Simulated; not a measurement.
**Geometry relaxation of SiH3Cl2**

- system: SiH3Cl2, multiplicity 2
- method: UKS PBE/6-31G*

The input holds or restrains some coordinates. It belongs to a series of runs on one base structure; here: pulled along the bonds that form and break, towards end B.

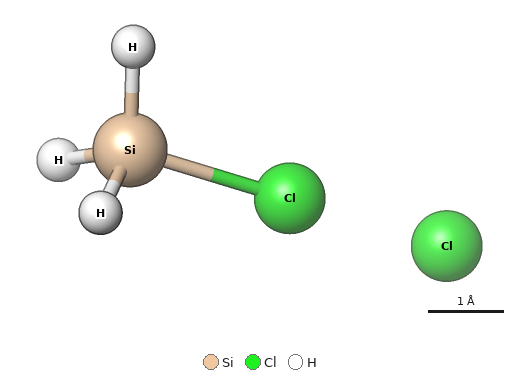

*The input geometry (ball-and-stick view, seen at a tilt).*

### Input file
```yaml
crystal:
  periodic: [false, false, false]
  atoms:
    - { symbol: Si, position_ang: [0.0, 0.0, 0.0] }
    - { symbol: Cl, position_ang: [0.0, 0.0, 2.38] }
    - { symbol: H, position_ang: [1.3768, 0.0, -0.4862] }
    - { symbol: H, position_ang: [-0.6877, 1.1914, -0.4862] }
    - { symbol: H, position_ang: [-0.6877, -1.1914, -0.4862] }
    - { symbol: Cl, position_ang: [0.0, 0.0, 4.72] }
magnetization:
  spin_polarized: true
  initial_magnetization: 1
basis:
  gaussian: { orbitals: "6-31G*" }
hamiltonian:
  xc: pbe
relax:
  f_tol: 0.15
  max_steps: 25
  restrain:
    - { distance: [1, 5], at: 2.04, k: 30.0 }
    - { distance: [0, 1], at: 3.33, k: 30.0 }
```

Run on 1 thread of Arm Neoverse V2, 24 GiB of memory available, shared host.

Launch command:
```bash
dft run input.yaml --threads 1 --pin off --max-ram 2048MiB --backend cpu --events-out ev --progress --plain --runs-dir out
```

### Log
```
The last accepted step is kept in [file] (removed where the run ends without a failure and the disk answers)
Engine: dft, aarch64-unknown-linux-gnu
Functional definition: PBE
  parameter kappa = 0.804
  parameter beta = 0.06672455060314922
  exchange = pbe_x(kappa = kappa, mu = beta*pi^2/3)
  correlation = pbe_c(beta = beta)
796 factors; their error is unknown
mean field evaluation 1: about -32953.6171 eV, gradient 9.3e0 eV
mean field evaluation 2: about -32953.6175 eV, gradient 9.9e0 eV
mean field evaluation 4: about -32954.2711 eV, gradient 6.6e-1 eV
mean field evaluation 8: about -32954.2284 eV, gradient 7.9e-2 eV
mean field evaluation 16: about -32954.2284 eV, gradient 2.2e-5 eV
mean field evaluation 32: about -32954.2284 eV, gradient 3.2e-5 eV
mean field -32954.22844578 eV, -1211.0455582042 hartree, gradient 2.2e-5 eV, S^2 0.752843; 6 other end points of the search recorded, 0 dependent functions left out
the calculation of the forces begins
reference -32954.22848083 eV, -1211.0455594921 hartree; 26, 25 occupied and 37, 38 virtual orbitals, 796 factors
relax step   1: F+E_penalty+E_count = -32954.22844578 eV  Δ(F+E_penalty+E_count) = +0.000e0 eV  max|allowed force component| = 2.909e0 eV/Å  E_restraint = 14.88750000 eV  max|allowed force component, restraints' pulls added| = 3.459e1 eV/Å  Δτ_max = 0.0000 Å  (163 SCF iters, accepted)
  distance Cl 1 - Cl 5 = 2.3400 Å
  distance Si 0 - Cl 1 = 2.3800 Å
these checks for a lower state are left out or cut short: starts, cluster_reference, orbital_swaps, neighbouring_geometries, increment
796 factors; their error is unknown
mean field -32953.48234990 eV, -1211.0181396862 hartree, gradient 7.3e-5 eV, S^2 0.754369; 0 other end points of the search recorded, 0 dependent functions left out
the calculation of the forces begins
reference -32953.48238683 eV, -1211.0181410432 hartree; 26, 25 occupied and 37, 38 virtual orbitals, 796 factors
relax step   2: F+E_penalty+E_count = -32953.48234990 eV  Δ(F+E_penalty+E_count) = +7.461e-1 eV  max|allowed force component| = 2.249e0 eV/Å  E_restraint = 5.27266088 eV  max|allowed force component, restraints' pulls added| = 1.847e1 eV/Å  Δτ_max = 0.1948 Å  (31 SCF iters, accepted)
  distance Cl 1 - Cl 5 = 2.1476 Å
  distance Si 0 - Cl 1 = 2.7470 Å
these checks for a lower state are left out or cut short: starts, cluster_reference, orbital_swaps, neighbouring_geometries, increment
796 factors; their error is unknown
mean field evaluation 64: about -32953.0185 eV, gradient 2.5e-4 eV
mean field -32953.01850974 eV, -1211.0010938749 hartree, gradient 1.1e-5 eV, S^2 0.753447; 0 other end points of the search recorded, 0 dependent functions left out
the calculation of the forces begins
reference -32953.01854846 eV, -1211.0010952978 hartree; 26, 25 occupied and 37, 38 virtual orbitals, 796 factors
relax step   3: F+E_penalty+E_count = -32953.01850974 eV  Δ(F+E_penalty+E_count) = +4.638e-1 eV  max|allowed force component| = 2.365e0 eV/Å  E_restraint = 0.63639626 eV  max|allowed force component, restraints' pulls added| = 5.042e0 eV/Å  Δτ_max = 0.1950 Å  (36 SCF iters, accepted)
  distance Cl 1 - Cl 5 = 2.0245 Å
  distance Si 0 - Cl 1 = 3.1246 Å
these checks for a lower state are left out or cut short: starts, cluster_reference, orbital_swaps, neighbouring_geometries, increment
796 factors; their error is unknown
mean field -32953.09712719 eV, -1211.0039830129 hartree, gradient 2.4e-5 eV, S^2 0.753270; 0 other end points of the search recorded, 0 dependent functions left out
the calculation of the forces begins
reference -32953.09716658 eV, -1211.0039844601 hartree; 26, 25 occupied and 37, 38 virtual orbitals, 796 factors
relax step   4: F+E_penalty+E_count = -32953.09712719 eV  Δ(F+E_penalty+E_count) = -7.862e-2 eV  max|allowed force component| = 1.303e0 eV/Å  E_restraint = 0.02726494 eV  max|allowed force component, restraints' pulls added| = 4.268e-1 eV/Å  Δτ_max = 0.1987 Å  (31 SCF iters, accepted)
  distance Cl 1 - Cl 5 = 2.0791 Å
  distance Si 0 - Cl 1 = 3.3130 Å
these checks for a lower state are left out or cut short: starts, cluster_reference, orbital_swaps, neighbouring_geometries, increment
796 factors; their error is unknown
mean field -32953.14021237 eV, -1211.0055663640 hartree, gradient 2.4e-5 eV, S^2 0.752564; 0 other end points of the search recorded, 0 dependent functions left out
the calculation of the forces begins
reference -32953.14025089 eV, -1211.0055677796 hartree; 26, 25 occupied and 37, 38 virtual orbitals, 796 factors
relax step   5: F+E_penalty+E_count = -32953.14021237 eV  Δ(F+E_penalty+E_count) = -4.309e-2 eV  max|allowed force component| = 1.155e0 eV/Å  E_restraint = 0.01931697 eV  max|allowed force component, restraints' pulls added| = 2.752e-1 eV/Å  Δτ_max = 0.1043 Å  (31 SCF iters, accepted)
  distance Cl 1 - Cl 5 = 2.0725 Å
  distance Si 0 - Cl 1 = 3.3149 Å
these checks for a lower state are left out or cut short: starts, cluster_reference, orbital_swaps, neighbouring_geometries, increment
796 factors; their error is unknown
mean field -32953.13696313 eV, -1211.0054469566 hartree, gradient 9.9e-6 eV, S^2 0.752661; 0 other end points of the search recorded, 0 dependent functions left out
the calculation of the forces begins
reference -32953.13700171 eV, -1211.0054483745 hartree; 26, 25 occupied and 37, 38 virtual orbitals, 796 factors
relax step   6: F+E_penalty+E_count = -32953.13696313 eV  Δ(F+E_penalty+E_count) = +3.249e-3 eV  max|allowed force component| = 1.267e0 eV/Å  E_restraint = 0.01332613 eV  max|allowed force component, restraints' pulls added| = 7.263e-2 eV/Å  Δτ_max = 0.0275 Å  (32 SCF iters, accepted)
  distance Cl 1 - Cl 5 = 2.0668 Å
  distance Si 0 - Cl 1 = 3.3170 Å
796 factors; their error is unknown
mean field evaluation 96: about -32952.9772 eV, gradient 4.9e0 eV
mean field evaluation 128: about -32953.1368 eV, gradient 7.8e-2 eV
```

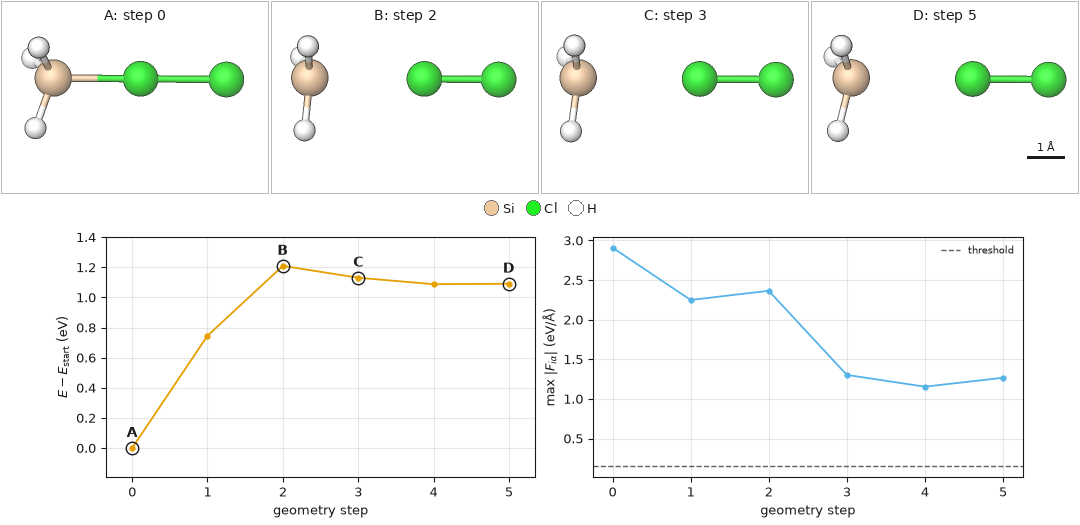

*Frames of the restrained relaxation (ball-and-stick view, seen on its broad side) above the curves, on which the letters mark them (the first geometry is step 0 here and step 1 in the log).*

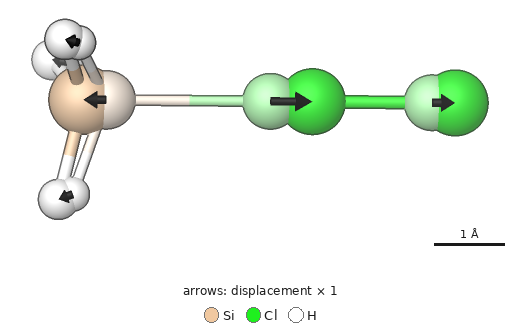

*Start (faint) and end (solid) with the displacements as black arrows, at true length (ball-and-stick view, seen on its broad side). The two geometries are laid on each other by the best rigid fit.*

The atom that moves furthest after the best rigid fit is Cl2 (0.61 Å). By element the largest moves are Cl 0.61 Å, Si 0.33 Å, H 0.22 Å. Among the contacts that change: Si1–Cl2 2.380 → 3.317 Å, Cl2–Cl6 2.340 → 2.067 Å, Si1–H3 1.460 → 1.496 Å. Bonds break: Si1–Cl2 (2.38 → 3.32 Å). Among the angles that change: H3–Si1–H4 109.5° → 114.4°. The energy rises by 1.091 eV in 5 geometry steps. Largest force component: 2.9 eV/Å at the start, 1.3 eV/Å at the end. (Atoms are counted from 1 in the order of the input.)

```
mean field -32953.13696313 eV, -1211.0054469566 hartree, gradient 1.0e-5 eV, S^2 0.752661; 5 other end points of the search recorded, 0 dependent functions left out
the calculation of the forces begins
reference -32953.13700171 eV, -1211.0054483745 hartree; 26, 25 occupied and 37, 38 virtual orbitals, 796 factors
Total energy: -32953.13700171 eV, -1211.0054483745 hartree
Atom 0 at     0.000384     0.000000    -0.329628 Å, force    -0.000027     0.000000     0.435832 eV/Å
Atom 1 at    -0.000086    -0.000000     2.987376 Å, force     0.000111    -0.000000    -1.267227 eV/Å
Atom 2 at     1.452791     0.000000    -0.690203 Å, force    -0.050846    -0.000000    -0.014242 eV/Å
Atom 3 at    -0.725818     1.257833    -0.690172 Å, force     0.025393    -0.044041    -0.014279 eV/Å
Atom 4 at    -0.725818    -1.257833    -0.690172 Å, force     0.025393     0.044041    -0.014279 eV/Å
Atom 5 at    -0.000054     0.000000     5.054199 Å, force    -0.000023    -0.000000     0.874195 eV/Å
Dipole moment:     0.000074     0.000000    -0.701226 e Å
```

### Trajectory as extended XYZ (Å, eV, eV/Å), 6 frames, from step=1 to step=6
```
6
Properties=species:S:1:pos:R:3:forces:R:3 step=1 energy=-32954.22845
Si    0.0000    0.0000    0.0000    0.0218   0.0000   1.5500
Cl    0.0000    0.0000    2.3800   -0.0001   0.0000  -2.9094
H     1.3768    0.0000   -0.4862    0.7082   0.0000   0.0673
H    -0.6877    1.1914   -0.4862   -0.3649   0.6321   0.0602
H    -0.6877   -1.1914   -0.4862   -0.3649  -0.6321   0.0602
Cl    0.0000    0.0000    4.7200   -0.0001   0.0000   1.1718
6
Properties=species:S:1:pos:R:3:forces:R:3 step=2 energy=-32953.48235
Si    0.0002    0.0000   -0.1721    0.0132   0.0000   1.7261
Cl    0.0000    0.0000    2.5748    0.0000   0.0000  -2.2491
H     1.4002    0.0000   -0.4945    1.0756   0.0000  -0.2584
H    -0.6995    1.2119   -0.4946   -0.5444   0.9435  -0.2615
H    -0.6995   -1.2119   -0.4946   -0.5444  -0.9435  -0.2615
Cl    0.0000    0.0000    4.7225    0.0000   0.0000   1.3043
6
Properties=species:S:1:pos:R:3:forces:R:3 step=3 energy=-32953.01851
Si    0.0004    0.0000   -0.3672    0.0026   0.0000   1.1200
Cl   -0.0001    0.0000    2.7574    0.0001   0.0000  -2.3651
H     1.4368    0.0000   -0.5103    0.8639   0.0000  -0.2461
H    -0.7179    1.2437   -0.5103   -0.4333   0.7515  -0.2465
H    -0.7179   -1.2437   -0.5103   -0.4333  -0.7515  -0.2465
Cl    0.0000    0.0000    4.7820    0.0001   0.0000   1.9842
6
Properties=species:S:1:pos:R:3:forces:R:3 step=4 energy=-32953.09713
Si    0.0004    0.0000   -0.4115    0.0003   0.0000   0.9354
Cl   -0.0002    0.0000    2.9015    0.0001   0.0000  -1.3035
H     1.4641    0.0000   -0.6099    0.1931   0.0000  -0.1715
H    -0.7315    1.2675   -0.6097   -0.0968   0.1679  -0.1716
H    -0.7315   -1.2675   -0.6097   -0.0968  -0.1679  -0.1716
Cl    0.0000    0.0000    4.9806    0.0000   0.0000   0.8828
6
Properties=species:S:1:pos:R:3:forces:R:3 step=5 energy=-32953.14021
Si    0.0004    0.0000   -0.3110    0.0002   0.0000   0.3941
Cl   -0.0001    0.0000    3.0039    0.0001   0.0000  -1.1548
H     1.4331    0.0000   -0.7094    0.1525   0.0000   0.0008
H    -0.7160    1.2408   -0.7093   -0.0764   0.1324   0.0007
H    -0.7160   -1.2408   -0.7093   -0.0764  -0.1324   0.0007
Cl   -0.0001    0.0000    5.0765    0.0000   0.0000   0.7586
6
Properties=species:S:1:pos:R:3:forces:R:3 step=6 energy=-32953.13696
Si    0.0004    0.0000   -0.3296    0.0000   0.0000   0.4358
Cl   -0.0001    0.0000    2.9874    0.0001   0.0000  -1.2672
H     1.4528    0.0000   -0.6902   -0.0508   0.0000  -0.0142
H    -0.7258    1.2578   -0.6902    0.0254  -0.0440  -0.0143
H    -0.7258   -1.2578   -0.6902    0.0254   0.0440  -0.0143
Cl   -0.0001    0.0000    5.0542    0.0000   0.0000   0.8742
```

### Summary

| quantity | value |
| --- | --- |
| outcome | converged under the restraints of the input |
| total energy | −32953.1370 eV |
| mean-field energy | −32953.1370 eV |
| ⟨S²⟩ | 0.753 |
| largest force (length of the vector) at the end, held atoms and coordinates included | 1.267 eV/Å |
| wall time | 28 s |
| peak memory | 0.14 GiB |
